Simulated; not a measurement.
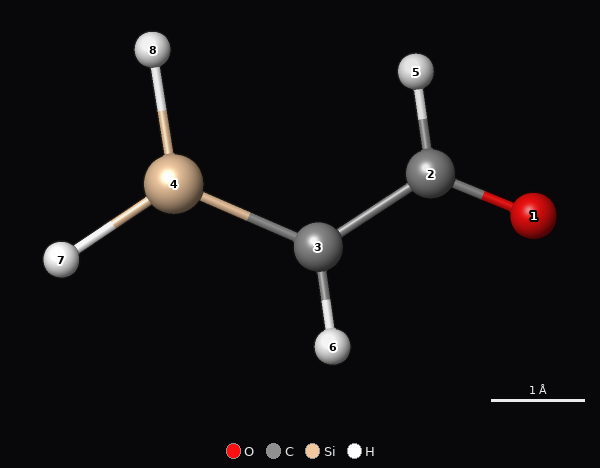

Fig. 1: The input geometry (ball-and-stick view, seen at a tilt; atoms are numbered from 1 in the order of the input). Bond lengths as drawn: C–C 1.46 Å, C–H 1.09 to 1.12 Å, C–O 1.21 Å, C–Si 1.71 Å and H–Si 1.48 Å.

**Run report: C₂H₄OSi, nudged elastic band**

The run: nudged elastic band of C₂H₄OSi, SMILES O=CC=[SiH2]. Method and program: RKS CAM-B3LYP-D4/def2-SVP.

It belongs to a series of runs on one base structure; here: band between the two ends. Figures and captions count atoms from 1; the log counts them from 0 in places.

**The input**
```yaml
crystal:
  periodic: [false, false, false]
  atoms:
    - { symbol: O, position_ang: [1.742723, 1.779457, -0.427529] }
    - { symbol: C, position_ang: [0.759687, 1.081094, -0.501961] }
    - { symbol: C, position_ang: [0.455147, -0.028727, 0.398072] }
    - { symbol: Si, position_ang: [-0.950083, -0.998751, 0.262751] }
    - { symbol: H, position_ang: [3.4e-05, 1.26501, -1.307016] }
    - { symbol: H, position_ang: [1.195844, -0.208684, 1.183541] }
    - { symbol: H, position_ang: [-1.240583, -2.11706, 1.182848] }
    - { symbol: H, position_ang: [-1.96276, -0.77234, -0.790707] }
basis:
  gaussian: { orbitals: def2-SVP }
hamiltonian:
  xc: cam_b3lyp
  dispersion: d4
neb:
  order_check: false
  images: 7
  f_tol: 0.05
  max_iterations: 60
  final_atoms:
    - { symbol: O, position_ang: [0.08144173, 1.43894336, -1.42012097] }
    - { symbol: C, position_ang: [0.77047756, 1.07826233, -0.49021098] }
    - { symbol: C, position_ang: [0.45756049, -0.03337753, 0.40404755] }
    - { symbol: Si, position_ang: [-0.96585202, -0.97650142, 0.22680536] }
    - { symbol: H, position_ang: [1.72805657, 1.61271858, -0.26642492] }
    - { symbol: H, position_ang: [1.16832753, -0.25269533, 1.20569279] }
    - { symbol: H, position_ang: [-1.24881173, -2.09355077, 1.15354275] }
    - { symbol: H, position_ang: [-1.99119112, -0.77380022, -0.81333259] }
  initial_path:
    images:
      - { positions_ang: [[1.742723, 1.779457, -0.427529], [0.759687, 1.081094, -0.501961], [0.455147, -0.028727, 0.398072], [-0.950083, -0.998751, 0.262751], [3.4e-05, 1.26501, -1.307016], [1.195844, -0.208684, 1.183541], [-1.240583, -2.11706, 1.182848], [-1.96276, -0.77234, -0.790707]] }
      - { positions_ang: [[1.70509685, 1.5839194, -0.65683246], [0.75907607, 1.0893035, -0.49403091], [0.43878743, 0.00214605, 0.4149221], [-0.93795921, -1.02068752, 0.24434317], [0.0515904, 1.46679958, -1.06715123], [1.13771861, -0.13575633, 1.23436844], [-1.2514581, -2.11955293, 1.17078472], [-1.90284305, -0.86617275, -0.84640482]] }
      - { positions_ang: [[1.6674707, 1.38838181, -0.88613591], [0.75846514, 1.09751301, -0.48610083], [0.42242786, 0.0330191, 0.4317722], [-0.92583542, -1.04262405, 0.22593533], [0.10314681, 1.66858916, -0.82728646], [1.07959322, -0.06282867, 1.28519587], [-1.2623332, -2.12204586, 1.15872143], [-1.8429261, -0.9600055, -0.90210264]] }
      - { positions_ang: [[1.62984455, 1.19284421, -1.11543937], [0.75785421, 1.10572251, -0.47817074], [0.40606829, 0.06389215, 0.44862229], [-0.91371164, -1.06456057, 0.2075275], [0.15470321, 1.87037874, -0.58742168], [1.02146782, 0.010099, 1.33602331], [-1.2732083, -2.12453879, 1.14665815], [-1.78300915, -1.05383826, -0.95780046]] }
      - { positions_ang: [[1.5922184, 0.99730662, -1.34474283], [0.75724328, 1.11393202, -0.47024066], [0.38970872, 0.0947652, 0.46547239], [-0.90158785, -1.08649709, 0.18911967], [0.20625962, 2.07216832, -0.34755691], [0.96334243, 0.08302667, 1.38685075], [-1.2840834, -2.12703172, 1.13459487], [-1.72309219, -1.14767101, -1.01349827]] }
      - { positions_ang: [[1.21452423, 1.1077158, -1.36358736], [0.76055185, 1.1050146, -0.47523324], [0.40667166, 0.06272952, 0.45011618], [-0.91765389, -1.05899817, 0.19854109], [0.58670885, 1.95730588, -0.32727391], [1.01458871, -0.00090383, 1.34156126], [-1.27526548, -2.11866148, 1.13933184], [-1.79011693, -1.05420331, -0.96345685]] }
      - { positions_ang: [[0.83683006, 1.21812499, -1.3824319], [0.76386042, 1.09609717, -0.48022582], [0.42363461, 0.03069383, 0.43475997], [-0.93371994, -1.03149926, 0.20796251], [0.96715809, 1.84244345, -0.30699091], [1.06583498, -0.08483433, 1.29627177], [-1.26644756, -2.11029125, 1.14406881], [-1.85714166, -0.96073562, -0.91341543]] }
      - { positions_ang: [[0.4591359, 1.32853418, -1.40127643], [0.76716899, 1.08717975, -0.4852184], [0.44059755, -0.00134185, 0.41940376], [-0.94978598, -1.00400034, 0.21738393], [1.34760733, 1.72758102, -0.28670792], [1.11708125, -0.16876483, 1.25098228], [-1.25762965, -2.10192101, 1.14880578], [-1.92416639, -0.86726792, -0.86337401]] }
      - { positions_ang: [[0.08144173, 1.43894336, -1.42012097], [0.77047756, 1.07826233, -0.49021098], [0.45756049, -0.03337753, 0.40404755], [-0.96585202, -0.97650142, 0.22680536], [1.72805657, 1.61271858, -0.26642492], [1.16832753, -0.25269533, 1.20569279], [-1.24881173, -2.09355077, 1.15354275], [-1.99119112, -0.77380022, -0.81333259]] }
```

Run on 2 threads of Intel Xeon (Sapphire Rapids), 16 GiB of memory available, shared host.

Launched with:
```bash
dft run input.yaml --threads 2 --pin off --max-ram 3072MiB --backend cpu --events-out ev --progress --plain --runs-dir out
```

**The program's output**
```
Engine: dft, x86_64-unknown-linux-gnu
Functional definition: CAM-B3LYP
  parameter alpha = 0.19
  parameter beta = 0.46
  parameter omega = 0.33/bohr
  parameter ac = 0.81
  exchange = (1 - alpha - beta)*b88_x + beta*b88_x_sr(omega) + alpha*exact_x + beta*exact_x_lr(omega)
  correlation = (1 - ac)*vwn5_c + ac*lyp_c
865 factors; integrals over basis functions are off by at most 3.2e-4 eV
296 factors; integrals over basis functions are off by at most 1.2e-6 eV
mean field evaluation 1: about -12047.4566 eV, gradient 5.3e1 eV
mean field evaluation 2: about -12035.0660 eV, gradient 9.0e1 eV
mean field evaluation 4: about -12054.2341 eV, gradient 7.6e0 eV
mean field evaluation 8: about -12054.3788 eV, gradient 1.5e-1 eV
mean field evaluation 16: about -12054.3789 eV, gradient 7.3e-5 eV
mean field -12054.37889842 eV, -442.9902537654 hartree, gradient 7.3e-5 eV, S^2 0.000000; 0 other end points of the search recorded, 0 dependent functions left out
the calculation of the forces begins
reference -12054.37900264 eV, -442.9902575954 hartree; 19, 19 occupied and 61, 61 virtual orbitals, 865 factors
865 factors; integrals over basis functions are off by at most 4.1e-4 eV
296 factors; integrals over basis functions are off by at most 1.3e-6 eV
mean field evaluation 32: about -12054.4077 eV, gradient 8.2e-5 eV
mean field -12054.40766364 eV, -442.9913108679 hartree, gradient 8.2e-5 eV, S^2 0.000000; 0 other end points of the search recorded, 0 dependent functions left out
[... from here on the field's lines of each further geometry are left out, up to the last ...]
NEB iter   1: max|band force component| = 8.066e1 eV/Å  barrier→ = 13.5213 eV  barrier← = 13.5547 eV  Δτ_max = 0.1992 Å  (245 SCF iters)
NEB iter   2: max|band force component| = 1.437e1 eV/Å  barrier→ = 3.2338 eV  barrier← = 3.2672 eV  Δτ_max = 0.1599 Å  (238 SCF iters)
NEB iter   3: max|band force component| = 4.639e0 eV/Å  barrier→ = 1.4146 eV  barrier← = 1.4480 eV  Δτ_max = 0.1921 Å  (232 SCF iters)
NEB iter   4: max|band force component| = 3.143e0 eV/Å  barrier→ = 0.8435 eV  barrier← = 0.8770 eV  Δτ_max = 0.1506 Å  (238 SCF iters)
NEB iter   5: max|band force component| = 1.048e0 eV/Å  barrier→ = 0.4147 eV  barrier← = 0.4481 eV  Δτ_max = 0.0547 Å  (236 SCF iters)
NEB iter   6: max|band force component| = 5.305e-1 eV/Å  barrier→ = 0.4139 eV  barrier← = 0.4474 eV  Δτ_max = 0.0358 Å  (210 SCF iters)
NEB iter   7: max|band force component| = 2.367e-1 eV/Å  barrier→ = 0.4132 eV  barrier← = 0.4467 eV  CI = image 4  Δτ_max = 0.0632 Å  (202 SCF iters)
NEB iter   8: max|band force component| = 1.413e-1 eV/Å  barrier→ = 0.4170 eV  barrier← = 0.4504 eV  CI = image 4  Δτ_max = 0.0151 Å  (210 SCF iters)
NEB iter   9: max|band force component| = 6.474e-2 eV/Å  barrier→ = 0.4169 eV  barrier← = 0.4503 eV  CI = image 4  Δτ_max = 0.0047 Å  (204 SCF iters)
the calculation of the forces begins
reference -12054.36669694 eV, -442.9898053693 hartree; 19, 19 occupied and 61, 61 virtual orbitals, 865 factors
865 factors; integrals over basis functions are off by at most 4.5e-4 eV
296 factors; integrals over basis functions are off by at most 1.1e-6 eV
mean field evaluation 640: about -12053.9611 eV, gradient 4.5e-3 eV
mean field -12053.96111589 eV, -442.9749005406 hartree, gradient 1.3e-5 eV, S^2 0.000000; 1 other end points of the search recorded, 0 dependent functions left out
the calculation of the forces begins
reference -12053.96122127 eV, -442.9749044134 hartree; 19, 19 occupied and 61, 61 virtual orbitals, 865 factors
NEB iter  10: max|band force component| = 2.676e-2 eV/Å  barrier→ = 0.4168 eV  barrier← = 0.4503 eV  CI = image 4  Δτ_max = 0.0000 Å  (386 SCF iters)
```

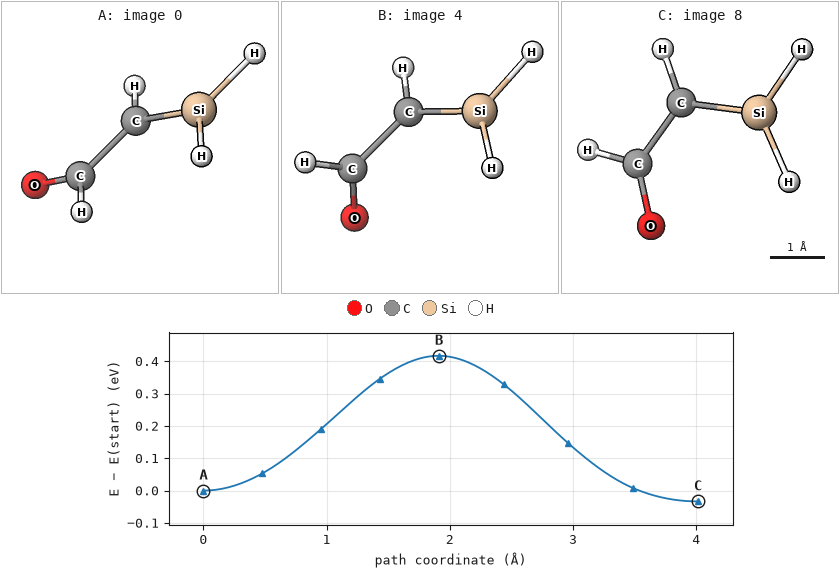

Fig. 2: Images of the last band (counted from 0; ball-and-stick, seen at a tilt) above the energy along the path; the line is a cubic interpolation that uses the forces. The highest image is number 4, 0.417 eV above the start and 0.450 eV above the end (the climbing image); the end lies 0.033 eV below the start. The path is 4.01 Å long. The band converged in 10 iterations.

```
Total energy: -12054.09199735 eV, -442.9797103457 hartree
Atom 0 at     1.657765     1.033073    -1.288391 Å, force     0.004991    -0.001382    -0.009752 eV/Å
Atom 1 at     0.761988     1.135408    -0.494925 Å, force    -0.002111    -0.001211     0.020681 eV/Å
Atom 2 at     0.331493     0.056202     0.440077 Å, force    -0.001789     0.008356    -0.011855 eV/Å
Atom 3 at    -0.905258    -1.088667     0.196530 Å, force     0.001599    -0.000640     0.001091 eV/Å
Atom 4 at     0.195741     2.099397    -0.407819 Å, force    -0.000020    -0.000837    -0.002529 eV/Å
Atom 5 at     0.916759    -0.002961     1.366078 Å, force    -0.002926    -0.003156     0.000896 eV/Å
Atom 6 at    -1.205761    -2.127281     1.202805 Å, force     0.001355     0.000289     0.000851 eV/Å
Atom 7 at    -1.752718    -1.105173    -1.014356 Å, force    -0.001099    -0.001420     0.000616 eV/Å
Dipole moment:    -0.517174    -0.213008     0.353479 e Å
this run last wrote the band of iteration 10 to [file]
```

**The last band as extended XYZ (Å, eV, eV/Å)**
```
8
Properties=species:S:1:pos:R:3:forces:R:3 image=0 energy=-12054.50873
O     1.7427    1.7795   -0.4275   -0.0021   0.0003  -0.0022
C     0.7597    1.0811   -0.5020    0.0022  -0.0010   0.0032
C     0.4551   -0.0287    0.3981    0.0001   0.0004  -0.0005
Si   -0.9501   -0.9988    0.2628   -0.0001  -0.0001   0.0000
H     0.0000    1.2650   -1.3070   -0.0007   0.0008  -0.0014
H     1.1958   -0.2087    1.1835    0.0005  -0.0011   0.0015
H    -1.2406   -2.1171    1.1828   -0.0003   0.0011  -0.0013
H    -1.9628   -0.7723   -0.7907    0.0004  -0.0004   0.0006
8
Properties=species:S:1:pos:R:3:forces:R:3 image=1 energy=-12054.45564
O     1.8683    1.5613   -0.6107    0.0148   0.0997   0.0886
C     0.7579    1.1011   -0.4975   -0.0118  -0.0203   0.0244
C     0.3974    0.0286    0.4320    0.0289  -0.0130  -0.0204
Si   -0.9576   -1.0036    0.2599   -0.0010   0.0066   0.0056
H    -0.0793    1.5007   -1.1254   -0.0192  -0.1026  -0.1064
H     1.1314   -0.1663    1.2205    0.0345  -0.0270  -0.0215
H    -1.2010   -2.1330    1.1803   -0.0086   0.0011  -0.0040
H    -1.9170   -0.8889   -0.8592   -0.0376   0.0555   0.0336
8
Properties=species:S:1:pos:R:3:forces:R:3 image=2 energy=-12054.31808
O     1.8925    1.3385   -0.8288    0.0570   0.1274   0.1526
C     0.7546    1.1193   -0.4965   -0.0080  -0.0166   0.0105
C     0.3607    0.0565    0.4448    0.0234  -0.0013  -0.0123
Si   -0.9557   -1.0175    0.2511   -0.0172   0.0238   0.0196
H    -0.0774    1.7548   -0.8948   -0.0620  -0.1449  -0.1614
H     1.0772   -0.1397    1.2496    0.0638  -0.0584  -0.0473
H    -1.1829   -2.1391    1.1854    0.0029  -0.0032  -0.0109
H    -1.8691   -0.9728   -0.9109   -0.0599   0.0732   0.0492
8
Properties=species:S:1:pos:R:3:forces:R:3 image=3 energy=-12054.16259
O     1.8154    1.1578   -1.0655    0.0954   0.0665   0.1210
C     0.7561    1.1323   -0.4965   -0.0031  -0.0101   0.0057
C     0.3414    0.0583    0.4420    0.0111   0.0112  -0.0057
Si   -0.9412   -1.0463    0.2300   -0.0192   0.0241   0.0207
H     0.0236    1.9672   -0.6390   -0.1026  -0.0703  -0.1277
H     1.0122   -0.0923    1.2957    0.0577  -0.0619  -0.0432
H    -1.1884   -2.1385    1.1930    0.0097  -0.0083  -0.0052
H    -1.8190   -1.0385   -0.9597   -0.0491   0.0488   0.0344
8
Properties=species:S:1:pos:R:3:forces:R:3 image=4 energy=-12054.09189
O     1.6578    1.0331   -1.2884    0.0050  -0.0014  -0.0098
C     0.7620    1.1354   -0.4949   -0.0021  -0.0012   0.0207
C     0.3315    0.0562    0.4401   -0.0018   0.0084  -0.0119
Si   -0.9053   -1.0887    0.1965    0.0016  -0.0006   0.0011
H     0.1957    2.0994   -0.4078    0.0000  -0.0008  -0.0025
H     0.9168   -0.0030    1.3661   -0.0029  -0.0032   0.0009
H    -1.2058   -2.1273    1.2028    0.0014   0.0003   0.0009
H    -1.7527   -1.1052   -1.0144   -0.0011  -0.0014   0.0006
8
Properties=species:S:1:pos:R:3:forces:R:3 image=5 energy=-12054.17992
O     1.3021    0.9676   -1.5678   -0.1584  -0.0345  -0.1119
C     0.7769    1.1135   -0.4958    0.0006   0.0036   0.0127
C     0.3753    0.0218    0.4236   -0.0042   0.0006   0.0036
Si   -0.8902   -1.0936    0.1780    0.0343  -0.0226  -0.0222
H     0.5364    2.1449   -0.1267    0.1530   0.0146   0.1020
H     0.9352   -0.0221    1.3653   -0.0668   0.0669   0.0612
H    -1.2203   -2.1144    1.1946   -0.0101   0.0132  -0.0003
H    -1.8154   -1.0176   -0.9712    0.0516  -0.0418  -0.0451
8
Properties=species:S:1:pos:R:3:forces:R:3 image=6 energy=-12054.36274
O     0.8263    1.0087   -1.7073   -0.2158   0.0035  -0.0226
C     0.7795    1.0842   -0.5033   -0.0205   0.0085  -0.0070
C     0.4255   -0.0080    0.4126   -0.0080  -0.0022   0.0252
Si   -0.8973   -1.0667    0.1785    0.0392  -0.0114  -0.0262
H     0.9753    2.0644    0.0035    0.2102  -0.0341   0.0317
H     1.0113   -0.0814    1.3346   -0.0539   0.0688   0.0717
H    -1.2276   -2.1042    1.1796   -0.0112   0.0126  -0.0102
H    -1.8931   -0.8971   -0.8982    0.0600  -0.0458  -0.0625
8
Properties=species:S:1:pos:R:3:forces:R:3 image=7 energy=-12054.50096
O     0.3708    1.1824   -1.6355   -0.0981   0.0265   0.0266
C     0.7724    1.0730   -0.4982   -0.0039  -0.0006   0.0078
C     0.4559   -0.0307    0.4063   -0.0055   0.0132   0.0134
Si   -0.9284   -1.0206    0.1941    0.0065   0.0006  -0.0046
H     1.4189    1.8721   -0.0551    0.0971  -0.0375  -0.0295
H     1.1095   -0.1761    1.2711   -0.0191   0.0254   0.0312
H    -1.2335   -2.1107    1.1460   -0.0047   0.0033  -0.0055
H    -1.9657   -0.7895   -0.8286    0.0277  -0.0309  -0.0395
8
Properties=species:S:1:pos:R:3:forces:R:3 image=8 energy=-12054.54217
O     0.0814    1.4389   -1.4201    0.0009  -0.0029   0.0029
C     0.7705    1.0783   -0.4902   -0.0018   0.0028  -0.0035
C     0.4576   -0.0334    0.4040   -0.0020   0.0035  -0.0045
Si   -0.9659   -0.9765    0.2268    0.0034   0.0018   0.0012
H     1.7281    1.6127   -0.2664    0.0004  -0.0029   0.0022
H     1.1683   -0.2527    1.2057    0.0007  -0.0012   0.0026
H    -1.2488   -2.0936    1.1535    0.0006  -0.0007  -0.0003
H    -1.9912   -0.7738   -0.8133   -0.0021  -0.0004  -0.0005
```

**Summary**

| quantity | value |
| --- | --- |
| outcome | converged |
| highest image above the start | 0.417 eV |
| highest image above the end | 0.450 eV |
| wall time | 89 s (CPU time 2.8 min) |
| peak memory | 0.19 GiB |

Whether the highest image is a saddle point, and of what order, was not checked.
